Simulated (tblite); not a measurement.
# Geometry relaxation of C9H8OSSi (part 1 of 2)

C9H8OSSi, computed with GFN2-xTB geometry optimisation, gas phase (tblite 0.8.0).

It belongs to a series of runs on one base structure; here: H replaced by SiH3.

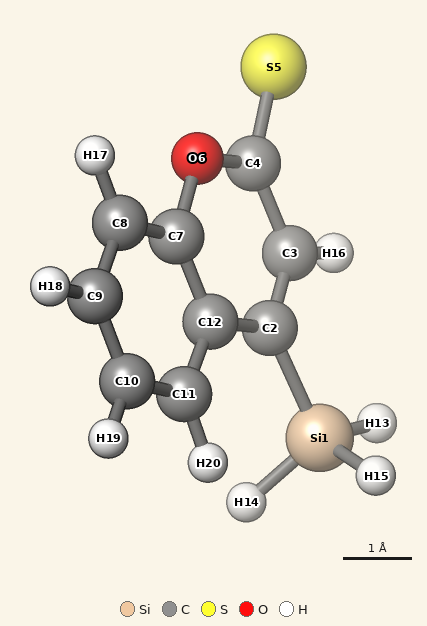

*The starting structure (ball-and-stick view, seen at a tilt; atoms are numbered from 1 in the order of the input).*

Bond lengths as drawn: C–C 1.34 to 1.48 Å, C–H 1.08 to 1.09 Å, C–O 1.38 to 1.40 Å, C–S 1.66 Å, C–Si 1.87 Å and H–Si 1.48 Å.

The input
```
{"job": {"kind": "relax", "xc": "GFN2-xTB", "basis": "xTB"}, "charge": 0, "multiplicity": 1}
Si     2.859700    -0.442100    -0.021800
C      1.243800     0.499500    -0.073600
C      1.272900     1.833400    -0.165600
C      0.038900     2.656100    -0.218000
S     -0.036800     4.308200    -0.330400
O     -1.173700     1.996400    -0.138500
C     -1.219300     0.596500    -0.029000
C     -2.497900     0.050700     0.045900
C     -2.649600    -1.333800     0.153100
C     -1.528600    -2.142800     0.198500
C     -0.245000    -1.579900     0.124400
C     -0.063100    -0.192900     0.015800
H      3.986400     0.509100    -0.106200
H      2.918400    -1.391200    -1.161100
H      2.956100    -1.193800     1.249300
H      2.190900     2.399300    -0.218000
H     -3.375100     0.696200     0.010700
H     -3.648500    -1.775400     0.204900
H     -1.636700    -3.217200     0.286400
H      0.602100    -2.265700     0.170300
```

The first line tells a small driver script what to run in tblite; the rest is the geometry in Å.

Command:
```bash
OMP_NUM_THREADS=1 python <driver script> task.json out
```

The program's output
```
step      E/eV     max force
  0    -880.85209    2.347
  1    -880.99553    0.784
  2    -881.03031    0.528
  3    -881.04966    0.323
  4    -881.06611    0.383
  5    -881.07667    0.278
  6    -881.08218    0.178
  7    -881.08483    0.158
  8    -881.08721    0.123
  9    -881.08867    0.105
 10    -881.08950    0.063
 11    -881.09002    0.080
 12    -881.09050    0.063
 13    -881.09098    0.061
 14    -881.09145    0.053
 15    -881.09192    0.047
 16    -881.09230    0.045
 17    -881.09254    0.032
 18    -881.09269    0.030
 19    -881.09283    0.028
 20    -881.09297    0.025
 21    -881.09307    0.023
 22    -881.09313    0.016
 23    -881.09316    0.018
 24    -881.09320    0.017
 25    -881.09324    0.017
 26    -881.09331    0.020
 27    -881.09340    0.026
 28    -881.09350    0.025
 29    -881.09357    0.015
 30    -881.09362    0.011
 31    -881.09364    0.011
 32    -881.09366    0.011
 33    -881.09368    0.010
 34    -881.09370    0.011
 35    -881.09371    0.007
```

Trajectory as extended XYZ (Å, eV, eV/Å), 24 of the 36 frames kept, from step=0 to step=35
```
20
Properties=species:S:1:pos:R:3:forces:R:3 step=0 energy=-880.85209
Si    2.8597   -0.4421   -0.0218    0.7470  -0.5830  -0.0040
C     1.2438    0.4995   -0.0736   -0.9880  -1.0700   0.1950
C     1.2729    1.8334   -0.1656   -1.5430   1.7590  -0.1810
C     0.0389    2.6561   -0.2180   -0.1650  -0.8700   0.2070
S    -0.0368    4.3082   -0.3304    0.2540  -0.9820   0.0390
O    -1.1737    1.9964   -0.1385    1.2260  -0.7960  -0.0090
C    -1.2193    0.5965   -0.0290   -0.3210   1.4630  -0.0460
C    -2.4979    0.0507    0.0459   -0.2960  -0.4960  -0.0060
C    -2.6496   -1.3338    0.1531   -0.2440   0.5340  -0.0120
C    -1.5286   -2.1428    0.1985    0.8640   0.3080  -0.0720
C    -0.2450   -1.5799    0.1244   -0.4110  -0.3510   0.1070
C    -0.0631   -0.1929    0.0158    0.6010   0.1880  -0.1440
H     3.9864    0.5091   -0.1062   -0.2720  -0.1390  -0.0010
H     2.9184   -1.3912   -1.1611   -0.0600   0.2260   0.2390
H     2.9561   -1.1938    1.2493   -0.0730   0.1390  -0.2130
H     2.1909    2.3993   -0.2180   -0.0680  -0.0460  -0.0140
H    -3.3751    0.6962    0.0107    0.4030  -0.1240   0.0060
H    -3.6485   -1.7754    0.2049    0.4120   0.2440  -0.0180
H    -1.6367   -3.2172    0.2864    0.0590   0.1580  -0.0170
H     0.6021   -2.2657    0.1703   -0.1260   0.4370  -0.0530
20
Properties=species:S:1:pos:R:3:forces:R:3 step=2 energy=-881.03031
Si    2.8767   -0.4560   -0.0219   -0.0970   0.0180   0.0080
C     1.2230    0.4915   -0.0698   -0.0140   0.0180   0.0450
C     1.2357    1.8567   -0.1689    0.1740  -0.1770  -0.0090
C     0.0367    2.6344   -0.2124   -0.1060  -0.1760   0.0750
S    -0.0299    4.2813   -0.3294    0.1220  -0.4150   0.0140
O    -1.1474    1.9757   -0.1387   -0.0650  -0.0880  -0.0080
C    -1.2212    0.6236   -0.0294   -0.0090  -0.3070   0.0370
C    -2.5021    0.0452    0.0449    0.2580   0.1540  -0.0410
C    -2.6493   -1.3242    0.1530    0.2020   0.1270  -0.0070
C    -1.5148   -2.1355    0.1968    0.0120   0.0690  -0.0150
C    -0.2502   -1.5832    0.1267    0.0240   0.2910   0.0020
C    -0.0599   -0.1870    0.0121   -0.2160   0.0290  -0.0350
H     3.9787    0.5055   -0.1064   -0.1130  -0.0210  -0.0120
H     2.9169   -1.3855   -1.1551   -0.0260   0.0320   0.0270
H     2.9542   -1.1905    1.2441   -0.0320   0.0050  -0.0190
H     2.1853    2.3975   -0.2184   -0.5020  -0.1630  -0.0010
H    -3.3649    0.6932    0.0108    0.0610   0.0360  -0.0030
H    -3.6376   -1.7686    0.2044    0.1850   0.1330  -0.0060
H    -1.6342   -3.2104    0.2857    0.0770   0.1940  -0.0200
H     0.5993   -2.2530    0.1687    0.0640   0.2410  -0.0330
20
Properties=species:S:1:pos:R:3:forces:R:3 step=3 energy=-881.04966
Si    2.8781   -0.4583   -0.0217   -0.2430   0.1100   0.0170
C     1.2191    0.4932   -0.0683    0.0880  -0.1910   0.0330
C     1.2317    1.8548   -0.1695    0.1780  -0.2690   0.0220
C     0.0346    2.6266   -0.2097   -0.0760  -0.1640   0.0400
S    -0.0261    4.2675   -0.3289    0.0910  -0.1580   0.0020
O    -1.1440    1.9698   -0.1389   -0.2690   0.0280   0.0020
C    -1.2208    0.6218   -0.0287   -0.0260  -0.1990   0.0070
C    -2.4975    0.0481    0.0438    0.0660   0.0730  -0.0180
C    -2.6443   -1.3205    0.1529    0.1240   0.0880  -0.0100
C    -1.5130   -2.1327    0.1962    0.0460   0.1140  -0.0100
C    -0.2499   -1.5774    0.1272    0.0200   0.1380  -0.0060
C    -0.0652   -0.1851    0.0106    0.0720  -0.0110  -0.0020
H     3.9748    0.5044   -0.1067   -0.0680   0.0140  -0.0140
H     2.9160   -1.3837   -1.1534   -0.0230  -0.0130  -0.0250
H     2.9531   -1.1898    1.2426   -0.0270  -0.0230   0.0270
H     2.1740    2.3939   -0.2185   -0.3020  -0.0560  -0.0110
H    -3.3616    0.6932    0.0108    0.0460   0.0610  -0.0060
H    -3.6318   -1.7646    0.2042    0.1480   0.1230  -0.0050
H    -1.6321   -3.2049    0.2852    0.0700   0.1090  -0.0120
H     0.6000   -2.2456    0.1678    0.0870   0.2250  -0.0280
20
Properties=species:S:1:pos:R:3:forces:R:3 step=5 energy=-881.07667
Si    2.8690   -0.4577   -0.0205   -0.0760  -0.0040   0.0170
C     1.2177    0.4838   -0.0646    0.0870  -0.2640  -0.0010
C     1.2260    1.8376   -0.1688   -0.0480  -0.1140   0.0460
C     0.0283    2.6043   -0.2040   -0.0700  -0.0470  -0.0260
S    -0.0154    4.2408   -0.3281    0.0690   0.0820  -0.0030
O    -1.1526    1.9614   -0.1388   -0.2180   0.0960   0.0180
C    -1.2204    0.6159   -0.0281   -0.0200   0.0950  -0.0390
C    -2.4918    0.0539    0.0416   -0.1040  -0.0310   0.0110
C    -2.6326   -1.3110    0.1522   -0.0360  -0.0230  -0.0080
C    -1.5068   -2.1227    0.1949    0.0810   0.0430   0.0050
C    -0.2473   -1.5655    0.1275    0.0380  -0.0990  -0.0150
C    -0.0667   -0.1826    0.0088    0.1480  -0.0180   0.0440
H     3.9650    0.5037   -0.1079   -0.0550   0.0370  -0.0120
H     2.9133   -1.3817   -1.1522   -0.0290  -0.0280  -0.0390
H     2.9500   -1.1899    1.2420   -0.0270  -0.0330   0.0460
H     2.1475    2.3889   -0.2197    0.0740   0.0880  -0.0220
H    -3.3539    0.6972    0.0103   -0.0180   0.1150  -0.0130
H    -3.6157   -1.7520    0.2037   -0.0220   0.0270   0.0040
H    -1.6251   -3.1915    0.2837    0.0530  -0.0070  -0.0020
H     0.6064   -2.2222    0.1648    0.1740   0.0870  -0.0110
20
Properties=species:S:1:pos:R:3:forces:R:3 step=6 energy=-881.08218
Si    2.8649   -0.4577   -0.0198    0.0730  -0.0960   0.0120
C     1.2195    0.4762   -0.0637    0.0120  -0.0790  -0.0100
C     1.2239    1.8299   -0.1675   -0.0610  -0.0040   0.0320
C     0.0250    2.5977   -0.2031   -0.0470   0.0080  -0.0310
S    -0.0110    4.2354   -0.3280    0.0700   0.0540   0.0000
O    -1.1599    1.9614   -0.1384   -0.0800   0.0690   0.0140
C    -1.2205    0.6157   -0.0288   -0.0250   0.0860  -0.0270
C    -2.4921    0.0551    0.0413   -0.0670  -0.0260   0.0080
C    -2.6300   -1.3092    0.1518   -0.0420  -0.0160  -0.0060
C    -1.5038   -2.1193    0.1946    0.0320  -0.0350   0.0080
C    -0.2455   -1.5641    0.1273    0.0720  -0.0660  -0.0150
C    -0.0646   -0.1823    0.0093    0.0030  -0.0180   0.0380
H     3.9612    0.5043   -0.1085   -0.0640   0.0300  -0.0090
H     2.9119   -1.3818   -1.1527   -0.0290  -0.0200  -0.0250
H     2.9485   -1.1907    1.2429   -0.0270  -0.0290   0.0360
H     2.1418    2.3894   -0.2205    0.0530   0.0450  -0.0150
H    -3.3525    0.7009    0.0098   -0.0200   0.0990  -0.0130
H    -3.6121   -1.7482    0.2037   -0.0730  -0.0180   0.0080
H    -1.6220   -3.1879    0.2833    0.0460  -0.0210   0.0000
H     0.6121   -2.2141    0.1637    0.1750   0.0340  -0.0060
20
Properties=species:S:1:pos:R:3:forces:R:3 step=8 energy=-881.08721
Si    2.8659   -0.4629   -0.0186    0.0680  -0.0820   0.0050
C     1.2212    0.4686   -0.0635   -0.0430   0.1150   0.0010
C     1.2207    1.8241   -0.1651   -0.0130   0.0580  -0.0060
C     0.0205    2.5941   -0.2039    0.0120   0.0480  -0.0050
S    -0.0036    4.2338   -0.3279    0.0600  -0.0030  -0.0010
O    -1.1689    1.9650   -0.1374    0.0710  -0.0070   0.0000
C    -1.2225    0.6180   -0.0303   -0.0290  -0.0160   0.0140
C    -2.4949    0.0560    0.0412   -0.0070  -0.0030  -0.0050
C    -2.6298   -1.3093    0.1514    0.0030  -0.0010   0.0020
C    -1.5001   -2.1184    0.1948   -0.0180  -0.0460  -0.0010
C    -0.2409   -1.5659    0.1263    0.0390   0.0230  -0.0020
C    -0.0646   -0.1826    0.0114   -0.0930   0.0100  -0.0030
H     3.9547    0.5066   -0.1094   -0.0470   0.0230  -0.0050
H     2.9093   -1.3832   -1.1546   -0.0180  -0.0290  -0.0210
H     2.9460   -1.1931    1.2457   -0.0150  -0.0350   0.0330
H     2.1385    2.3910   -0.2218   -0.0510  -0.0360  -0.0010
H    -3.3522    0.7087    0.0088    0.0070   0.0260  -0.0080
H    -3.6133   -1.7465    0.2041   -0.0370  -0.0360   0.0080
H    -1.6171   -3.1869    0.2830    0.0290  -0.0330   0.0010
H     0.6260   -2.2062    0.1626    0.0810   0.0250  -0.0060
20
Properties=species:S:1:pos:R:3:forces:R:3 step=9 energy=-881.08867
Si    2.8678   -0.4667   -0.0181   -0.0080  -0.0290   0.0040
C     1.2209    0.4680   -0.0635   -0.0350   0.0990   0.0100
C     1.2192    1.8237   -0.1643    0.0050   0.0400  -0.0170
C     0.0191    2.5940   -0.2045    0.0290   0.0430   0.0070
S     0.0003    4.2337   -0.3279    0.0470   0.0050  -0.0040
O    -1.1706    1.9663   -0.1370    0.0740  -0.0260  -0.0040
C    -1.2240    0.6189   -0.0306   -0.0220  -0.0430   0.0240
C    -2.4965    0.0560    0.0411    0.0090   0.0260  -0.0090
C    -2.6300   -1.3095    0.1513    0.0070  -0.0360   0.0070
C    -1.4990   -2.1191    0.1949    0.0060  -0.0040  -0.0080
C    -0.2384   -1.5665    0.1259   -0.0180   0.0200   0.0060
C    -0.0661   -0.1825    0.0122   -0.0510   0.0300  -0.0180
H     3.9514    0.5079   -0.1098   -0.0340   0.0180  -0.0040
H     2.9080   -1.3845   -1.1559   -0.0120  -0.0350  -0.0200
H     2.9448   -1.1949    1.2476   -0.0090  -0.0370   0.0290
H     2.1368    2.3910   -0.2223   -0.0510  -0.0370   0.0010
H    -3.3521    0.7122    0.0083    0.0130  -0.0080  -0.0050
H    -3.6147   -1.7469    0.2045    0.0070  -0.0260   0.0060
H    -1.6148   -3.1875    0.2830    0.0190  -0.0370   0.0020
H     0.6329   -2.2030    0.1621    0.0230   0.0380  -0.0070
20
Properties=species:S:1:pos:R:3:forces:R:3 step=11 energy=-881.09002
Si    2.8679   -0.4707   -0.0174   -0.0770   0.0220   0.0030
C     1.2192    0.4703   -0.0628   -0.0050  -0.0110   0.0120
C     1.2176    1.8249   -0.1645    0.0090   0.0000  -0.0120
C     0.0191    2.5954   -0.2045    0.0160   0.0140   0.0080
S     0.0060    4.2342   -0.3281    0.0240   0.0320  -0.0060
O    -1.1694    1.9664   -0.1368    0.0070  -0.0020  -0.0020
C    -1.2259    0.6186   -0.0298    0.0080  -0.0020   0.0090
C    -2.4978    0.0560    0.0407    0.0080  -0.0090  -0.0010
C    -2.6297   -1.3106    0.1514    0.0050  -0.0200   0.0040
C    -1.4977   -2.1200    0.1946    0.0170  -0.0010  -0.0040
C    -0.2369   -1.5659    0.1258   -0.0250   0.0150   0.0040
C    -0.0685   -0.1814    0.0121    0.0250   0.0090  -0.0080
H     3.9467    0.5099   -0.1104   -0.0320   0.0010  -0.0010
H     2.9062   -1.3872   -1.1578   -0.0100  -0.0220   0.0020
H     2.9433   -1.1981    1.2504   -0.0070  -0.0240   0.0010
H     2.1337    2.3899   -0.2227    0.0200   0.0080  -0.0020
H    -3.3514    0.7147    0.0075   -0.0010  -0.0270  -0.0030
H    -3.6152   -1.7483    0.2051    0.0360  -0.0200   0.0030
H    -1.6117   -3.1895    0.2830    0.0150  -0.0080  -0.0010
H     0.6394   -2.1978    0.1612   -0.0320   0.0450  -0.0060
20
Properties=species:S:1:pos:R:3:forces:R:3 step=12 energy=-881.09050
Si    2.8660   -0.4715   -0.0171   -0.0610   0.0140   0.0030
C     1.2183    0.4713   -0.0622    0.0040  -0.0390   0.0050
C     1.2173    1.8255   -0.1649    0.0090  -0.0070  -0.0040
C     0.0197    2.5964   -0.2042    0.0030   0.0030   0.0010
S     0.0086    4.2352   -0.3284    0.0140   0.0280  -0.0040
O    -1.1683    1.9662   -0.1369   -0.0210   0.0190   0.0020
C    -1.2263    0.6183   -0.0292    0.0150   0.0260  -0.0040
C    -2.4980    0.0556    0.0405    0.0060  -0.0230   0.0040
C    -2.6293   -1.3114    0.1515    0.0120  -0.0040   0.0000
C    -1.4970   -2.1205    0.1944    0.0100  -0.0010   0.0000
C    -0.2370   -1.5650    0.1259   -0.0120   0.0070  -0.0010
C    -0.0690   -0.1808    0.0117    0.0290   0.0010   0.0040
H     3.9442    0.5106   -0.1106   -0.0390  -0.0100   0.0010
H     2.9053   -1.3888   -1.1584   -0.0130  -0.0070   0.0190
H     2.9426   -1.2000    1.2514   -0.0090  -0.0120  -0.0180
H     2.1330    2.3895   -0.2229    0.0470   0.0230  -0.0040
H    -3.3512    0.7147    0.0072   -0.0060  -0.0300  -0.0030
H    -3.6144   -1.7495    0.2053    0.0280  -0.0220   0.0030
H    -1.6102   -3.1904    0.2830    0.0150   0.0030  -0.0020
H     0.6406   -2.1948    0.1608   -0.0300   0.0310  -0.0040
20
Properties=species:S:1:pos:R:3:forces:R:3 step=14 energy=-881.09145
Si    2.8594   -0.4733   -0.0163    0.0150  -0.0220   0.0010
C     1.2166    0.4722   -0.0610    0.0070  -0.0130  -0.0110
C     1.2176    1.8264   -0.1659    0.0130  -0.0010   0.0110
C     0.0210    2.5987   -0.2038   -0.0050  -0.0090  -0.0110
S     0.0150    4.2383   -0.3290   -0.0040  -0.0120   0.0020
O    -1.1673    1.9673   -0.1367   -0.0300   0.0430   0.0070
C    -1.2265    0.6192   -0.0283   -0.0010   0.0440  -0.0190
C    -2.4977    0.0540    0.0404    0.0130   0.0010   0.0060
C    -2.6277   -1.3133    0.1518    0.0110   0.0030  -0.0030
C    -1.4952   -2.1218    0.1940    0.0050   0.0070   0.0060
C    -0.2375   -1.5627    0.1260    0.0070  -0.0030  -0.0070
C    -0.0695   -0.1793    0.0115   -0.0090   0.0130   0.0200
H     3.9363    0.5114   -0.1110   -0.0430  -0.0230   0.0030
H     2.9025   -1.3923   -1.1581   -0.0190   0.0130   0.0410
H     2.9404   -1.2044    1.2522   -0.0160   0.0050  -0.0400
H     2.1340    2.3899   -0.2235    0.0410   0.0130  -0.0040
H    -3.3511    0.7129    0.0063   -0.0090  -0.0370   0.0000
H    -3.6115   -1.7533    0.2061    0.0090  -0.0170   0.0010
H    -1.6061   -3.1920    0.2827    0.0140   0.0110  -0.0040
H     0.6421   -2.1872    0.1596    0.0030  -0.0180   0.0000
20
Properties=species:S:1:pos:R:3:forces:R:3 step=15 energy=-881.09192
Si    2.8561   -0.4747   -0.0158    0.0370  -0.0290   0.0000
C     1.2159    0.4723   -0.0606    0.0040   0.0190  -0.0140
C     1.2182    1.8268   -0.1662    0.0130   0.0050   0.0130
C     0.0216    2.5998   -0.2038    0.0000  -0.0080  -0.0120
S     0.0183    4.2398   -0.3294   -0.0110  -0.0280   0.0030
O    -1.1677    1.9691   -0.1365   -0.0120   0.0360   0.0070
C    -1.2266    0.6207   -0.0283   -0.0140   0.0320  -0.0150
C    -2.4971    0.0532    0.0405    0.0120   0.0150   0.0030
C    -2.6266   -1.3142    0.1519    0.0060   0.0070  -0.0020
C    -1.4941   -2.1224    0.1940    0.0070   0.0070   0.0060
C    -0.2376   -1.5614    0.1258    0.0170   0.0060  -0.0070
C    -0.0699   -0.1781    0.0118   -0.0260   0.0200   0.0170
H     3.9309    0.5112   -0.1111   -0.0290  -0.0170   0.0040
H     2.9005   -1.3940   -1.1570   -0.0210   0.0100   0.0350
H     2.9389   -1.2067    1.2516   -0.0170   0.0030  -0.0330
H     2.1356    2.3904   -0.2239    0.0140  -0.0040  -0.0030
H    -3.3513    0.7109    0.0058   -0.0130  -0.0340   0.0010
H    -3.6096   -1.7558    0.2066    0.0040  -0.0090   0.0000
H    -1.6036   -3.1927    0.2825    0.0120   0.0100  -0.0040
H     0.6430   -2.1836    0.1590    0.0170  -0.0370   0.0020
20
Properties=species:S:1:pos:R:3:forces:R:3 step=17 energy=-881.09254
Si    2.8528   -0.4776   -0.0152    0.0110  -0.0040  -0.0010
C     1.2153    0.4732   -0.0606    0.0010   0.0260  -0.0040
C     1.2197    1.8276   -0.1660    0.0040   0.0060   0.0040
C     0.0226    2.6009   -0.2044    0.0080  -0.0010  -0.0020
S     0.0220    4.2406   -0.3296   -0.0130  -0.0150   0.0010
O    -1.1686    1.9730   -0.1358    0.0140   0.0000   0.0010
C    -1.2275    0.6241   -0.0289   -0.0150  -0.0020   0.0040
C    -2.4961    0.0526    0.0407   -0.0070   0.0110  -0.0030
C    -2.6248   -1.3151    0.1519    0.0070   0.0070   0.0010
C    -1.4921   -2.1225    0.1941    0.0150   0.0100   0.0010
C    -0.2368   -1.5594    0.1253    0.0220   0.0150   0.0010
C    -0.0713   -0.1754    0.0130   -0.0090   0.0150  -0.0020
H     3.9227    0.5104   -0.1111    0.0110   0.0050   0.0020
H     2.8967   -1.3960   -1.1540   -0.0180  -0.0160  -0.0010
H     2.9359   -1.2099    1.2494   -0.0140  -0.0140   0.0040
H     2.1383    2.3908   -0.2247   -0.0160  -0.0180  -0.0010
H    -3.3525    0.7065    0.0053   -0.0270  -0.0140   0.0020
H    -3.6067   -1.7595    0.2071    0.0040   0.0080  -0.0030
H    -1.5995   -3.1930    0.2821    0.0080   0.0090  -0.0030
H     0.6447   -2.1805    0.1583    0.0130  -0.0290   0.0010
```

Run time: the GFN2-xTB geometry optimisation behind this (20 atoms in its input) took 0.48 s of wall time on one thread of Intel Xeon Platinum 8488C, with a peak memory of 0.18 GiB. The host was shared with other jobs, which can slow a run.
